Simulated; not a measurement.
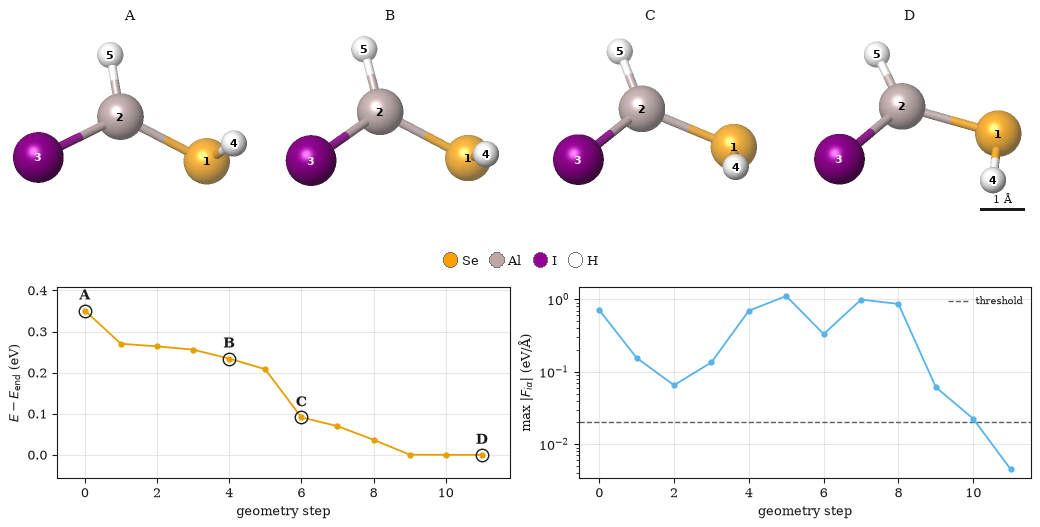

Frames of a relaxation of AlH₂SeI, marked on the history of the run. A ball-and-stick model, seen at a tilt.

The run was meant to prepare an end point of a later path (hydrogen shift) calculation, from a guessed geometry; whether the relaxed structure still is that end point isn't judged here.

The calculation used UKS PBE0-D4/def2-SVP.

Input
```yaml
crystal:
  periodic: [false, false, false]
  atoms:
    - { symbol: Se, position_ang: [-1.8056, -0.37335, -0.1394] }
    - { symbol: Al, position_ang: [0.36334, 0.15693, 0.41883] }
    - { symbol: I, position_ang: [2.40079, -1.31218, 0.27726] }
    - { symbol: H, position_ang: [-1.57755, -0.02864, -1.52679] }
    - { symbol: H, position_ang: [0.61902, 1.55724, 0.9701] }
magnetization:
  spin_polarized: true
basis:
  gaussian: { orbitals: def2-SVP }
hamiltonian:
  xc: pbe0
  dispersion: d4
relax:
  f_tol: 0.02
  max_steps: 50
```

Launched with:
```bash
dft run input.yaml --threads 2 --pin off --max-ram 3072MiB --backend cpu --events-out ev --progress --plain --runs-dir out
```

### Describe the path.

The atom that moves furthest after the best rigid fit is H4 (0.97 Å). Largest moves by element: H 0.97 Å, Se 0.74 Å, I 0.51 Å, Al 0.24 Å. Some distances before and after: Al2–H5 1.526 → 1.576 Å, Al2–I3 2.516 → 2.472 Å, Se1–H4 1.448 → 1.472 Å, Se1–Al2 2.302 → 2.306 Å. Among the angles between lasting bonds that change: Se1–Al2–I3 128.0° → 119.7°, I3–Al2–H5 114.9° → 120.6°, Se1–Al2–H5 117.2° → 119.7°. Among other motions, groups turn about Se1–Al2 by about 85°. After 11 geometry steps the energy has fallen by 0.351 eV. The largest force component goes from 0.71 to 0.0045 eV/Å. Cost: 52 s on 2 threads of Arm Neoverse V1 (shared host), peak memory 0.29 GiB. From step 0 to 4: H4 moves most (0.36 Å), energy −0.117 eV. From step 4 to 6: H4 moves most (0.37 Å), energy −0.143 eV. From step 6 to 11: Se and H atoms move most (0.36 Å), energy −0.091 eV.

| step | E − E(0), eV | largest force component, eV/Å |
| --- | --- | --- |
| 0 | 0.0000 | 0.7130 |
| 1 | -0.0809 | 0.1558 |
| 2 | -0.0873 | 0.0654 |
| 3 | -0.0952 | 0.1352 |
| 4 | -0.1169 | 0.6987 |
| 5 | -0.1430 | 1.1119 |
| 6 | -0.2600 | 0.3322 |
| 7 | -0.2812 | 0.9946 |
| 8 | -0.3146 | 0.8654 |
| 9 | -0.3507 | 0.0613 |
| 10 | -0.3510 | 0.0225 |
| 11 | -0.3512 | 0.0045 |
